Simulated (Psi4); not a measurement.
# OMP2/6-31G(d) (density fitting for correlation, spherical functions) run of VF5 (SMILES [F][V]([F])([F])([F])[F])

What is the energy change on altering one bond length of VF5 at OMP2/6-31G* (density fitting for correlation, spherical functions)? 

Program for the calculation: Psi4 1.11.

4 further runs of the same task are left out: 4 that didn't finish.

## Step 1: Starting point

VF5 has 6 atoms, charge 0, and is taken as a singlet. SMILES: `[F][V]([F])([F])([F])[F]`. Geometry: relaxed at PBE0-D4/def2-TZVP.

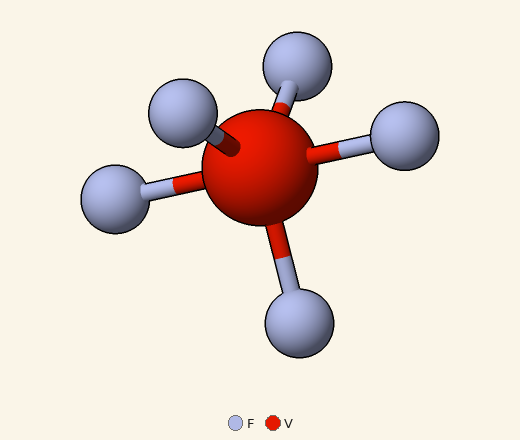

The structure, seen from a chosen angle (fluorine light blue, vanadium red).

## Step 2: The energy at OMP2/6-31G(d) (density fitting for correlation, spherical functions)

job.json reads:

```json
{
  "schema_name": "qcschema_input",
  "schema_version": 1,
  "molecule": {
    "schema_name": "qcschema_molecule",
    "schema_version": 2,
    "symbols": ["F", "V", "F", "F", "F", "F"],
    "geometry": [-1.23036289, -2.35973881, 1.91262961, -1.89e-05, 3.779e-05, 1.89e-05, 2.89398328, -1.3627193, 0.180809, -2.02389668, -0.83966201, -2.33747783, 1.23066524, 2.3590585, -1.91329101, -0.87035116, 2.20302382, 2.15729245],
    "molecular_charge": 0,
    "molecular_multiplicity": 1,
    "fix_symmetry": "c1"
  },
  "driver": "energy",
  "model": {
    "method": "omp2",
    "basis": "6-31G*"
  },
  "keywords": {
    "puream": true,
    "e_convergence": 1e-09,
    "d_convergence": 1e-08,
    "scf_type": "pk",
    "num_frozen_docc": 10
  }
}
```

Launch:

```
$ psi4 --qcschema job.json -n 1 --memory 2200MB
```

stdout:

```text
[...]
  Running in c1 symmetry.
[...]
  Nuclear repulsion =  482.341107184706630
[...]
  Multiplicity = 1
[...]
  Nalpha       = 34
  Nbeta        = 34
[...]
    Number of basis functions: 104
[...]
   @RHF iter   1: -1439.45916743096882   -2.03573e+00   1.08017e-02 ADIIS/DIIS
[...]
   @RHF iter  14: -1440.00085693429673   -3.86535e-12   5.04993e-09 DIIS
[...]
    Orbital Energies [Eh]
    ---------------------
    Doubly Occupied:
       1A   -202.082297     2A    -26.379230     3A    -26.379178
       4A    -26.379169     5A    -26.331702     6A    -26.331697
       7A    -24.491543     8A    -20.640618     9A    -20.639736
      10A    -20.639735    11A     -3.615287    12A     -2.441694
      13A     -2.441693    14A     -2.437175    15A     -1.645589
      16A     -1.625773    17A     -1.625732    18A     -1.605189
      19A     -1.576132    20A     -0.794427    21A     -0.782765
      22A     -0.782746    23A     -0.774754    24A     -0.774748
      25A     -0.738341    26A     -0.726080    27A     -0.716411
      28A     -0.716406    29A     -0.701354    30A     -0.658364
      31A     -0.658360    32A     -0.649098    33A     -0.649068
      34A     -0.648447
[...]
  @RHF Final Energy: -1440.00085693429673
   => Energetics <=
    Nuclear Repulsion Energy =            482.3411071847066296
    One-Electron Energy =               -2944.5228508794039044
    Two-Electron Energy =                1022.1808867604003126
    Total Energy =                      -1440.0008569342967348
[...]
 Multipole Moments:
 ------------------------------------------------------------------------------------
     Multipole            Electronic (a.u.)      Nuclear  (a.u.)        Total (a.u.)
 ------------------------------------------------------------------------------------
 L = 1.  Multiply by 2.5417464519 to convert [e a0] to [Debye]
 Dipole X            :         -0.0001139            0.0000195           -0.0000944
 Dipole Y            :          0.0002578           -0.0000335            0.0002243
 Dipole Z            :          0.0001963           -0.0000195            0.0001768
 Magnitude           :                                                    0.0003008
[...]
	Warning: cc_lambda option is changed to TRUE
	For this residual convergence, default PCG convergence is:     1.00e-07
[...]
	DF-MP2 Total Energy (a.u.)         : -1441.35942429932652
[...]
	DF-MP2 Total Energy (a.u.)         : -1441.42664768629265
[...]
	DF-OMP2 Total Energy (a.u.)        : -1441.42664768641339
[...]
```

The result, in JSON:

```text
{
 "driver": "energy",
 "model": {
  "method": "omp2",
  "basis": "6-31G*"
 },
 "success": true,
 "return_result": -1441.4266476864134,
 "properties": {
  "calcinfo_nbasis": 104,
  "calcinfo_nmo": 104,
  "calcinfo_nalpha": 34,
  "calcinfo_nbeta": 34,
  "calcinfo_natom": 6,
  "nuclear_repulsion_energy": 482.3411071847067,
  "return_energy": -1441.4266476864134,
  "scf_one_electron_energy": -2944.522850879404,
  "scf_two_electron_energy": 1022.1808867604003,
  "scf_dipole_moment": [-9.437445626120367e-05, 0.00022432121973359198, 0.00017677531621607123],
  "scf_total_energy": -1440.0008569342967,
  "scf_iterations": 14,
  "mp2_singles_energy": 0.0,
  "mp2_doubles_energy": -1.3585673650297214,
  "mp2_correlation_energy": -1.358567365029785,
  "mp2_total_energy": -1441.3594242993265
 }
}
```

Run time: 2.1 min. Hardware: 1 thread of AMD EPYC 7R43 (Zen 3), shared host; peak memory 0.43 GiB.

## Step 3: The distorted shape, same level

job.json reads:

```json
{
  "schema_name": "qcschema_input",
  "schema_version": 1,
  "molecule": {
    "schema_name": "qcschema_molecule",
    "schema_version": 2,
    "symbols": ["F", "V", "F", "F", "F", "F"],
    "geometry": [-2.09862023, -1.95088522, 1.8583888, -0.86827624, 0.40889138, -0.05422191, 2.89398328, -1.3627193, 0.180809, -2.89215402, -0.43080842, -2.39171864, 0.3624079, 2.76791209, -1.96753182, -1.73860851, 2.6118774, 2.10305164],
    "molecular_charge": 0,
    "molecular_multiplicity": 1,
    "fix_symmetry": "c1",
    "fix_com": true,
    "fix_orientation": true
  },
  "driver": "energy",
  "model": {
    "method": "omp2",
    "basis": "6-31G*"
  },
  "keywords": {
    "reference": "rhf",
    "puream": true,
    "e_convergence": 1e-09,
    "d_convergence": 1e-08,
    "scf_type": "pk",
    "num_frozen_docc": 10
  }
}
```

Launch:

```
$ psi4 --qcschema job.json -n 1 --memory 2200MB
```

stdout:

```text
[...]
  Running in c1 symmetry.
[...]
  Nuclear repulsion =  458.770774479374779
[...]
  Multiplicity = 1
[...]
  Nalpha       = 34
  Nbeta        = 34
[...]
    Number of basis functions: 104
[...]
   @RHF iter   1: -1439.25026702607943   -2.06463e+00   1.12213e-02 DIIS/ADIIS
[...]
   @RHF iter  18: -1439.90620277863718   -4.09273e-12   5.12522e-09 DIIS
[...]
    Orbital Energies [Eh]
    ---------------------
    Doubly Occupied:
       1A   -202.125388     2A    -26.411359     3A    -26.411309
       4A    -26.364158     5A    -26.364152     6A    -26.278386
       7A    -24.528413     8A    -20.678353     9A    -20.678011
      10A    -20.676615    11A     -3.643211    12A     -2.472005
      13A     -2.467355    14A     -2.454949    15A     -1.666153
      16A     -1.652798    17A     -1.631845    18A     -1.602264
      19A     -1.496272    20A     -0.819296    21A     -0.801989
      22A     -0.789817    23A     -0.786159    24A     -0.776174
      25A     -0.748828    26A     -0.733629    27A     -0.707096
      28A     -0.688977    29A     -0.686881    30A     -0.676206
      31A     -0.674359    32A     -0.602714    33A     -0.600257
      34A     -0.572661
[...]
  @RHF Final Energy: -1439.90620277863718
   => Energetics <=
    Nuclear Repulsion Energy =            458.7707744793747793
    One-Electron Energy =               -2896.8178774730713485
    Two-Electron Energy =                 998.1409002150595597
    Total Energy =                      -1439.9062027786371800
[...]
 Multipole Moments:
 ------------------------------------------------------------------------------------
     Multipole            Electronic (a.u.)      Nuclear  (a.u.)        Total (a.u.)
 ------------------------------------------------------------------------------------
 L = 1.  Multiply by 2.5417464519 to convert [e a0] to [Debye]
 Dipole X            :         50.3874848          -51.2272777           -0.8397930
 Dipole Y            :        -23.7272771           24.1228907            0.3956136
 Dipole Z            :          3.1478159           -3.2001131           -0.0522972
 Magnitude           :                                                    0.9297835
[...]
	Warning: cc_lambda option is changed to TRUE
	For this residual convergence, default PCG convergence is:     1.00e-07
[...]
	DF-MP2 Total Energy (a.u.)         : -1441.29716518185955
[...]
	DF-MP2 Total Energy (a.u.)         : -1441.37640725255847
[...]
	DF-OMP2 Total Energy (a.u.)        : -1441.37640725201140
[...]
```

The result, in JSON:

```text
{
 "driver": "energy",
 "model": {
  "method": "omp2",
  "basis": "6-31G*"
 },
 "success": true,
 "return_result": -1441.3764072520114,
 "properties": {
  "calcinfo_nbasis": 104,
  "calcinfo_nmo": 104,
  "calcinfo_nalpha": 34,
  "calcinfo_nbeta": 34,
  "calcinfo_natom": 6,
  "nuclear_repulsion_energy": 458.7707744793748,
  "return_energy": -1441.3764072520114,
  "scf_one_electron_energy": -2896.8178774730713,
  "scf_two_electron_energy": 998.1409002150596,
  "scf_dipole_moment": [-0.8397929516935108, 0.39561357018435217, -0.05229724267775904],
  "scf_total_energy": -1439.9062027786372,
  "scf_iterations": 18,
  "mp2_singles_energy": 0.0,
  "mp2_doubles_energy": -1.3909624032223804,
  "mp2_correlation_energy": -1.3909624032223746,
  "mp2_total_energy": -1441.2971651818596
 }
}
```

Wall time 2.9 min (1 thread of AMD EPYC 7R43 (Zen 3), shared host); peak memory 0.43 GiB.

## Step 4: Outcome

At OMP2/6-31G* (density fitting for correlation, spherical functions), 10 core orbitals frozen:

| quantity | value |
| --- | --- |
| first shape: total energy | -1441.42665 Eh |
| first shape: HOMO energy (Hartree–Fock orbitals) | -17.65 eV |
| first shape: LUMO energy (Hartree–Fock orbitals) | -2.21 eV |
| first shape: HOMO–LUMO gap (Hartree–Fock orbitals) | 15.43 eV |
| first shape: correlation energy (10 core orbitals frozen) | -1425.8 mEh |
| distorted shape: total energy | -1441.37641 Eh |
| distorted shape: HOMO energy (Hartree–Fock orbitals) | -15.58 eV |
| distorted shape: LUMO energy (Hartree–Fock orbitals) | -3.77 eV |
| distorted shape: HOMO–LUMO gap (Hartree–Fock orbitals) | 11.81 eV |
| distorted shape: correlation energy (10 core orbitals frozen) | -1470.2 mEh |
| energy change with the V2–F3 bond stretched from 1.695 to 2.204 Å | 1.367 eV |

In words: With the V2–F3 bond stretched from 1.695 to 2.204 Å the energy rises by 1.37 eV (32 kcal/mol). The first shape isn't relaxed at this level, so the change isn't measured from a minimum.
